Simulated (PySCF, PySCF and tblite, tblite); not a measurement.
# C6H7NO: a path driven as rotation about a bond, and NMR exchange, part 2 of 2

PySCF and tblite. Atoms count from 0.

## (9) Barriers, rates and exchange

Job settings and geometry (Å):

```
{"job": {"smiles": "C#C/C=C/C(=O)NC", "charge": 0, "mult": 1, "motion": "rotation", "what": "diene or enone", "atoms": [3, 4], "drives": [{"terms": [["t", [2, 3, 4, 5], 0.25], ["t", [2, 3, 4, 6], 0.25], ["t", [10, 3, 4, 5], 0.25], ["t", [10, 3, 4, 6], 0.25]], "by": 180, "n": 12}], "study": "path", "level": {"kind": "nmr", "xc": "CAM-B3LYP", "basis": "pcSseg-1"}, "fields": [60, 600, 700], "first": 4, "seed": 757, "kind": "path"}, "charge": 0, "multiplicity": 1}
C      3.685750     1.334714    -1.632379
C      2.828850     0.689513    -1.089487
C      1.833229    -0.068560    -0.454307
C      0.574929     0.345211    -0.270550
C     -0.402535    -0.528034     0.412277
O     -0.132159    -1.638837     0.830286
N     -1.638872     0.020174     0.534870
C     -2.731701    -0.671854     1.168611
H      4.436717     1.893866    -2.105718
H      2.117830    -1.050425    -0.094532
H      0.245122     1.316406    -0.612624
H     -1.815898     0.942515     0.171406
H     -3.098098    -0.112488     2.031986
H     -3.554412    -0.825977     0.467062
H     -2.353167    -1.638233     1.498324
```

The log of the run:

```text
stationary points (kcal/mol above the start)
  n  kind          group   xTB      DFT    lowest mode
  0  minimum      Cs       0.00     0.00      68.7
  1  saddle       C1       4.07     5.82     -98.8
  2  minimum      C1       1.98     2.84      82.5

GFN2-xTB energies: T/K, barrier G, reaction G (kcal/mol), k forward, k back (1/s)
 150.00     3.95     1.96    1.1e+07   3.91e+09
 200.00     4.02     1.94   3.34e+08    2.2e+10
 250.00     4.12     1.92   2.63e+09   6.32e+10
 298.15     4.22     1.91   1.01e+10   1.26e+11
 350.00     4.34     1.89   2.86e+10   2.17e+11
 400.00     4.46     1.87   6.09e+10   3.22e+11
 500.00     4.73     1.84   1.78e+11   5.66e+11

CAM-B3LYP/pcSseg-1 + D3(BJ) energies: T/K, barrier G, reaction G (kcal/mol), k forward, k back (1/s)
 150.00     5.70     2.82   3.14e+04   2.01e+08
 200.00     5.77     2.80   4.11e+06   2.38e+09
 250.00     5.86     2.79   7.81e+07   1.07e+10
 298.15     5.96     2.77   5.29e+08   2.84e+10
 350.00     6.08     2.75   2.32e+09   6.08e+10
 400.00     6.21     2.74   6.77e+09   1.06e+11
 500.00     6.48     2.70   3.06e+10   2.32e+11
```

Barriers by level (kcal/mol; entropies in cal/(mol K)). Zero-point and thermal terms come from xTB in every row. ΔG‡ leaves symmetry out; the rate counts equivalent paths (a factor of 2); effective ΔG‡, where given, is the barrier that would give that rate by Eyring's equation alone:

| level | ΔE‡ | with zero-point | ΔH‡ | ΔS‡ | ΔG‡ (298 K) | ΔE of reaction | k at 298 K (1/s) | effective ΔG‡ |
| --- | --- | --- | --- | --- | --- | --- | --- | --- |
| GFN2-xTB | 4.07 | 3.84 | 3.42 | -2.7 | 4.22 | 1.97 | 1e+10 | 3.81 |
| CAM-B3LYP/pcSseg-1 + D3(BJ) | 5.82 | 5.59 | 5.17 | -2.7 | 5.96 | 2.84 | 5.3e+08 | 5.55 |

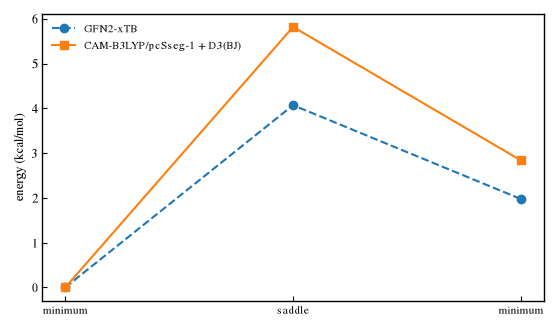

The xTB stationary points, at both levels.

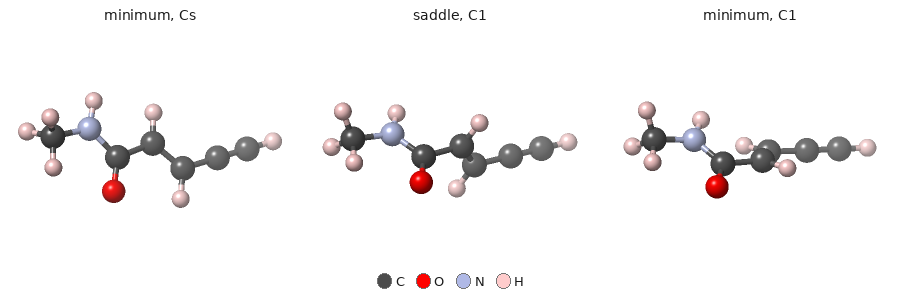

The stationary points in order.

Sites that the driver pairs across this motion, and where their lines would merge (no couplings; faster rotations or exchange between molecules can average them sooner):

| nucleus | sites: shielding (ppm) | proton frequency (MHz) | spread (Hz) | coalescence (K) | lines at 298 K |
| --- | --- | --- | --- | --- | --- |
| ¹⁷O | O5: -33.7; O5 (end): -82.8 | 700 | 4662 | not given | – |
| ¹³C | C2: 50.6; C2 (end): 61.4 | 700 | 1902 | not given | – |
| ¹³C | C3: 39.4; C3 (end): 30.5 | 700 | 1558 | not given | – |
| ¹H | H9: 24.73; H9 (end): 25.86 | 700 | 797 | not given | – |
| ¹⁵N | N6: 144.4; N6 (end): 151.5 | 700 | 501 | not given | – |
| ¹H | H10: 25.72; H10 (end): 25.12 | 700 | 419 | not given | – |
| ¹³C | C0: 87.8; C0 (end): 90.1 | 700 | 408 | not given | – |
| ¹H | H11: 27.41; H11 (end): 26.95 | 700 | 323 | not given | – |

A dash: the driver gave no coalescence for this row (it judged the minor form too scarce).

Rows that set an atom against itself at the end compare its shielding in the two forms.

Lines of quadrupolar nuclei are broad, so their coalescence could hardly be seen.

## (10) Shieldings, start: CAM-B3LYP/STO-3G

Job settings and geometry (Å):

```
{"job": {"kind": "nmr", "xc": "CAM-B3LYP", "basis": "STO-3G", "pop": false}, "charge": 0, "multiplicity": 1}
C      3.685750     1.334714    -1.632379
C      2.828850     0.689513    -1.089487
C      1.833229    -0.068560    -0.454307
C      0.574929     0.345211    -0.270550
C     -0.402535    -0.528034     0.412277
O     -0.132159    -1.638837     0.830286
N     -1.638872     0.020174     0.534870
C     -2.731701    -0.671854     1.168611
H      4.436717     1.893866    -2.105718
H      2.117830    -1.050425    -0.094532
H      0.245122     1.316406    -0.612624
H     -1.815898     0.942515     0.171406
H     -3.098098    -0.112488     2.031986
H     -3.554412    -0.825977     0.467062
H     -2.353167    -1.638233     1.498324
```

The log of the run:

```text
coarse grid: 13008 points
cycle   1  E = -357.7055234722  dE =  1.882e+00  |g| = 7.007e-01  |ddm| = 5.442e+00
cycle   2  E = -357.4031875931  dE =  3.023e-01  |g| = 1.381e+00  |ddm| = 2.541e+00
cycle   3  E = -357.8942946434  dE = -4.911e-01  |g| = 9.609e-02  |ddm| = 1.579e+00
cycle   4  E = -357.8963200745  dE = -2.025e-03  |g| = 5.515e-02  |ddm| = 1.590e-01
cycle   5  E = -357.8971789901  dE = -8.589e-04  |g| = 9.234e-03  |ddm| = 7.391e-02
cycle   6  E = -357.8972028269  dE = -2.384e-05  |g| = 4.350e-03  |ddm| = 1.679e-02
cycle   7  E = -357.8972090833  dE = -6.256e-06  |g| = 1.705e-03  |ddm| = 7.463e-03
final grid: 127056 points
cycle   8  E = -357.8721673975  dE = -3.881e-06  |g| = 4.664e-03  |ddm| = 1.236e-02
cycle   9  E = -357.8721596560  dE =  7.741e-06  |g| = 7.160e-03  |ddm| = 1.332e-02
cycle  10  E = -357.8721735856  dE = -1.393e-05  |g| = 4.517e-04  |ddm| = 8.035e-03
cycle  11  E = -357.8721736402  dE = -5.458e-08  |g| = 1.429e-04  |ddm| = 6.230e-04
cycle  12  E = -357.8721736458  dE = -5.605e-09  |g| = 8.032e-05  |ddm| = 2.477e-04
cycle  13  E = -357.8721736478  dE = -2.009e-09  |g| = 2.002e-05  |ddm| = 1.173e-04
cycle  14  E = -357.8721736480  dE = -1.703e-10  |g| = 7.943e-06  |ddm| = 4.386e-05
converged SCF energy = -357.8721736480

GIAO shielding tensors (ppm)
atom      isotropic    diamagn.    paramagn.     s11        s22        s33       span
  0 C      153.533     264.265    -110.732    124.189    126.583    209.827     85.637
  1 C      172.993     263.744     -90.751    107.961    112.447    298.570    190.609
  2 C      133.500     251.972    -118.472     51.649    135.948    212.904    161.256
  3 C      121.298     254.982    -133.684     27.779    132.958    203.157    175.377
  4 C      126.916     257.672    -130.756     37.468    164.666    178.616    141.148
  5 O      -55.631     385.880    -441.511   -533.372   -104.735    471.214   1004.586
  6 N      239.040     315.005     -75.966    174.451    246.668    296.000    121.548
  7 C      204.181     242.679     -38.498    183.113    199.804    229.625     46.512
  8 H       29.456      30.845      -1.389     25.621     26.095     36.651     11.031
  9 H       26.598      30.611      -4.013     22.721     27.191     29.881      7.160
 10 H       27.003      34.425      -7.421     24.202     24.937     31.871      7.669
 11 H       29.236      33.013      -3.776     21.421     30.051     36.236     14.815
 12 H       30.968      28.427       2.541     25.991     27.985     38.928     12.937
 13 H       30.968      28.528       2.441     25.997     27.979     38.928     12.931
 14 H       29.714      29.419       0.295     23.658     29.299     36.185     12.527
```

It took 5.3 s on 1 thread of Arm Neoverse V2, shared host; peak memory 0.5 GiB.

This run: HOMO -5.42 eV, LUMO 2.49 eV; dipole 2.60 D.

The input is unsound on purpose (minimal basis), so these values are not to be used.

## (11) Single-point energy, saddle of leg 1: CAM-B3LYP/STO-3G

Job settings and geometry (Å):

```
{"job": {"kind": "sp", "xc": "CAM-B3LYP", "basis": "STO-3G", "pop": false}, "charge": 0, "multiplicity": 1}
C      3.496826     1.290507    -1.869055
C      2.598809     0.681425    -1.354062
C      1.541046    -0.040875    -0.764974
C      0.823917     0.416577     0.259153
C     -0.272383    -0.375208     0.898705
O     -0.084836    -1.173666     1.790893
N     -1.494834    -0.099988     0.384751
C     -2.699416    -0.737903     0.857356
H      4.285104     1.820700    -2.314080
H      1.334166    -1.011407    -1.199756
H      1.041847     1.375394     0.710382
H     -1.577248     0.575747    -0.358404
H     -3.395824    -0.001135     1.262744
H     -3.188476    -1.288620     0.051468
H     -2.408697    -1.431550     1.644879
```

The log of the run:

```text
coarse grid: 13008 points
cycle   1  E = -357.7022781334  dE =  1.862e+00  |g| = 7.056e-01  |ddm| = 5.449e+00
cycle   2  E = -357.3035859685  dE =  3.987e-01  |g| = 1.511e+00  |ddm| = 2.599e+00
cycle   3  E = -357.8857996767  dE = -5.822e-01  |g| = 1.054e-01  |ddm| = 1.712e+00
cycle   4  E = -357.8883608134  dE = -2.561e-03  |g| = 5.707e-02  |ddm| = 1.775e-01
cycle   5  E = -357.8892906883  dE = -9.299e-04  |g| = 1.550e-02  |ddm| = 8.199e-02
cycle   6  E = -357.8893532396  dE = -6.255e-05  |g| = 7.273e-03  |ddm| = 2.372e-02
cycle   7  E = -357.8893718902  dE = -1.865e-05  |g| = 1.544e-03  |ddm| = 1.138e-02
cycle   8  E = -357.8893732072  dE = -1.317e-06  |g| = 3.690e-04  |ddm| = 4.136e-03
final grid: 127056 points
cycle   9  E = -357.8647872390  dE = -5.182e-06  |g| = 3.524e-03  |ddm| = 1.129e-02
cycle  10  E = -357.8647838604  dE =  3.379e-06  |g| = 5.037e-03  |ddm| = 1.047e-02
cycle  11  E = -357.8647909318  dE = -7.071e-06  |g| = 3.838e-04  |ddm| = 6.265e-03
cycle  12  E = -357.8647909736  dE = -4.173e-08  |g| = 9.305e-05  |ddm| = 5.255e-04
cycle  13  E = -357.8647909764  dE = -2.869e-09  |g| = 5.494e-05  |ddm| = 1.838e-04
cycle  14  E = -357.8647909775  dE = -1.083e-09  |g| = 1.977e-05  |ddm| = 9.721e-05
cycle  15  E = -357.8647909776  dE = -1.284e-10  |g| = 8.884e-06  |ddm| = 3.726e-05
converged SCF energy = -357.8647909776
```

It took 2.7 s on 1 thread of Arm Neoverse V2, shared host; peak memory 0.5 GiB.

This run: HOMO -5.42 eV, LUMO 3.17 eV; dipole 2.66 D.

The input is unsound on purpose (minimal basis), so these values are not to be used.

## (12) Shieldings, end: CAM-B3LYP/STO-3G

Job settings and geometry (Å):

```
{"job": {"kind": "nmr", "xc": "CAM-B3LYP", "basis": "STO-3G", "pop": false}, "charge": 0, "multiplicity": 1}
C      3.443762     1.210693    -1.834508
C      2.437898     0.768346    -1.348176
C      1.249390     0.249959    -0.800405
C      0.946062     0.342346     0.497469
C     -0.261418    -0.233624     1.135093
O     -0.251843    -0.633984     2.283504
N     -1.365696    -0.285832     0.348495
C     -2.622242    -0.811447     0.818938
H      4.325367     1.597224    -2.251518
H      0.598703    -0.252089    -1.507486
H      1.644453     0.791287     1.189637
H     -1.344775     0.125565    -0.570054
H     -3.391410    -0.036090     0.830700
H     -2.955750    -1.637099     0.186921
H     -2.461438    -1.174418     1.833012
```

The log of the run:

```text
coarse grid: 13008 points
cycle   1  E = -357.7015215945  dE =  1.879e+00  |g| = 7.050e-01  |ddm| = 5.444e+00
cycle   2  E = -357.2894823532  dE =  4.120e-01  |g| = 1.510e+00  |ddm| = 2.667e+00
cycle   3  E = -357.8897322506  dE = -6.002e-01  |g| = 1.054e-01  |ddm| = 1.768e+00
cycle   4  E = -357.8922002185  dE = -2.468e-03  |g| = 6.289e-02  |ddm| = 1.828e-01
cycle   5  E = -357.8932895408  dE = -1.089e-03  |g| = 2.084e-02  |ddm| = 8.753e-02
cycle   6  E = -357.8934086755  dE = -1.191e-04  |g| = 6.888e-03  |ddm| = 2.768e-02
cycle   7  E = -357.8934279939  dE = -1.932e-05  |g| = 1.814e-03  |ddm| = 1.301e-02
cycle   8  E = -357.8934297904  dE = -1.797e-06  |g| = 3.925e-04  |ddm| = 4.716e-03
final grid: 127056 points
cycle   9  E = -357.8686612558  dE = -5.117e-06  |g| = 3.489e-03  |ddm| = 1.115e-02
cycle  10  E = -357.8686577510  dE =  3.505e-06  |g| = 5.050e-03  |ddm| = 1.050e-02
cycle  11  E = -357.8686649127  dE = -7.162e-06  |g| = 3.483e-04  |ddm| = 6.303e-03
cycle  12  E = -357.8686649496  dE = -3.694e-08  |g| = 1.016e-04  |ddm| = 4.961e-04
cycle  13  E = -357.8686649531  dE = -3.518e-09  |g| = 7.825e-05  |ddm| = 2.143e-04
cycle  14  E = -357.8686649556  dE = -2.493e-09  |g| = 1.662e-05  |ddm| = 1.356e-04
cycle  15  E = -357.8686649559  dE = -3.179e-10  |g| = 7.021e-06  |ddm| = 7.804e-05
converged SCF energy = -357.8686649559

GIAO shielding tensors (ppm)
atom      isotropic    diamagn.    paramagn.     s11        s22        s33       span
  0 C      153.247     264.343    -111.096    124.548    126.682    208.512     83.964
  1 C      173.559     263.728     -90.170    107.622    113.885    299.169    191.547
  2 C      136.431     252.309    -115.878     53.804    143.167    212.321    158.518
  3 C      118.691     252.746    -134.054     21.642    127.380    207.052    185.411
  4 C      127.452     256.598    -129.146     36.156    165.547    180.653    144.498
  5 O      -70.336     383.950    -454.286   -566.327   -105.201    460.521   1026.848
  6 N      241.006     315.679     -74.672    171.139    255.829    296.051    124.912
  7 C      204.227     242.685     -38.458    182.628    200.267    229.788     47.160
  8 H       29.423      30.857      -1.433     25.659     26.044     36.567     10.908
  9 H       27.623      32.915      -5.292     24.048     27.683     31.138      7.090
 10 H       26.190      31.385      -5.195     23.548     24.330     30.692      7.144
 11 H       28.834      33.865      -5.032     20.835     30.442     35.225     14.389
 12 H       30.977      28.717       2.261     26.000     27.964     38.969     12.969
 13 H       30.949      29.079       1.870     25.770     28.210     38.866     13.096
 14 H       29.731      29.156       0.575     23.805     29.009     36.378     12.573
```

Run time: 5.4 s. Hardware: 1 thread of Arm Neoverse V2, shared host; peak memory 0.5 GiB.

In short: HOMO -5.42 eV, LUMO 2.52 eV; dipole 2.48 D.

The input is unsound on purpose (minimal basis), so these values are not to be used.

## (13) Second level: CAM-B3LYP/STO-3G + D3(BJ)

Job settings and geometry (Å):

```
{"job": {"smiles": "C#C/C=C/C(=O)NC", "charge": 0, "mult": 1, "motion": "rotation", "what": "diene or enone", "atoms": [3, 4], "drives": [{"terms": [["t", [2, 3, 4, 5], 0.25], ["t", [2, 3, 4, 6], 0.25], ["t", [10, 3, 4, 5], 0.25], ["t", [10, 3, 4, 6], 0.25]], "by": 180, "n": 12}], "study": "path", "level": {"kind": "nmr", "xc": "CAM-B3LYP", "basis": "STO-3G", "bad": "minimal basis"}, "fields": [60, 600, 700], "first": 4, "seed": 757, "kind": "pathvar"}, "charge": 0, "multiplicity": 1}
C      3.685750     1.334714    -1.632379
C      2.828850     0.689513    -1.089487
C      1.833229    -0.068560    -0.454307
C      0.574929     0.345211    -0.270550
C     -0.402535    -0.528034     0.412277
O     -0.132159    -1.638837     0.830286
N     -1.638872     0.020174     0.534870
C     -2.731701    -0.671854     1.168611
H      4.436717     1.893866    -2.105718
H      2.117830    -1.050425    -0.094532
H      0.245122     1.316406    -0.612624
H     -1.815898     0.942515     0.171406
H     -3.098098    -0.112488     2.031986
H     -3.554412    -0.825977     0.467062
H     -2.353167    -1.638233     1.498324
```

The log of the run:

```text
stationary points (kcal/mol above the start)
  n  kind          group   xTB      DFT    lowest mode
  0  minimum      Cs       0.00     0.00      68.7
  1  saddle       C1       4.07     4.57     -98.8
  2  minimum      C1       1.98     2.06      82.5

GFN2-xTB energies: T/K, barrier G, reaction G (kcal/mol), k forward, k back (1/s)
 150.00     3.95     1.96    1.1e+07   3.91e+09
 200.00     4.02     1.94   3.34e+08    2.2e+10
 250.00     4.12     1.92   2.63e+09   6.32e+10
 298.15     4.22     1.91   1.01e+10   1.26e+11
 350.00     4.34     1.89   2.86e+10   2.17e+11
 400.00     4.46     1.87   6.09e+10   3.22e+11
 500.00     4.73     1.84   1.78e+11   5.66e+11

CAM-B3LYP/pcSseg-1 + D3(BJ) energies: T/K, barrier G, reaction G (kcal/mol), k forward, k back (1/s)
 150.00     5.70     2.82   3.14e+04   2.01e+08
 200.00     5.77     2.80   4.11e+06   2.38e+09
 250.00     5.86     2.79   7.81e+07   1.07e+10
 298.15     5.96     2.77   5.29e+08   2.84e+10
 350.00     6.08     2.75   2.32e+09   6.08e+10
 400.00     6.21     2.74   6.77e+09   1.06e+11
 500.00     6.48     2.70   3.06e+10   2.32e+11

CAM-B3LYP/STO-3G + D3(BJ) energies: T/K, barrier G, reaction G (kcal/mol), k forward, k back (1/s)
 150.00     4.45     2.05   2.08e+06      1e+09
 200.00     4.52     2.03   9.55e+07   7.91e+09
 250.00     4.61     2.01   9.67e+08   2.79e+10
 298.15     4.71     2.00   4.36e+09   6.36e+10
 350.00     4.83     1.98    1.4e+10   1.21e+11
 400.00     4.96     1.96   3.26e+10   1.93e+11
 500.00     5.23     1.93   1.08e+11   3.76e+11
```

This level is unsound on purpose: minimal basis. Its values are not to be used.

Barriers by level (kcal/mol; entropies in cal/(mol K)). Zero-point and thermal terms come from xTB in every row. ΔG‡ leaves symmetry out; the rate counts equivalent paths (a factor of 2); effective ΔG‡, where given, is the barrier that would give that rate by Eyring's equation alone:

| level | ΔE‡ | with zero-point | ΔH‡ | ΔS‡ | ΔG‡ (298 K) | ΔE of reaction | k at 298 K (1/s) | effective ΔG‡ |
| --- | --- | --- | --- | --- | --- | --- | --- | --- |
| GFN2-xTB | 4.07 | 3.84 | 3.42 | -2.7 | 4.22 | 1.97 | 1e+10 | 3.81 |
| CAM-B3LYP/pcSseg-1 + D3(BJ) | 5.82 | 5.59 | 5.17 | -2.7 | 5.96 | 2.84 | 5.3e+08 | 5.55 |
| CAM-B3LYP/STO-3G + D3(BJ) | 4.57 | 4.34 | 3.92 | -2.7 | 4.71 | 2.07 | 4.4e+09 | 4.30 |

## (14) Results

What follows sums up all 2 parts.

```
                             quantity                             value
barrier (CAM-B3LYP/pcSseg-1 + D3(BJ))  ΔE‡ 5.8, ΔG‡(298 K) 6.0 kcal/mol
                   barrier (GFN2-xTB)                  ΔE‡ 4.1 kcal/mol
                        rate at 298 K                       5.3e+08 s⁻¹
                      end of the path       2.8 kcal/mol from the start
```

DFT puts the top 5.8 kcal/mol above the start (xTB: 4.1); the rate from the DFT barrier is 5.3e+08 s⁻¹ at 298 K. An error of 1.4 kcal/mol changes that rate tenfold.
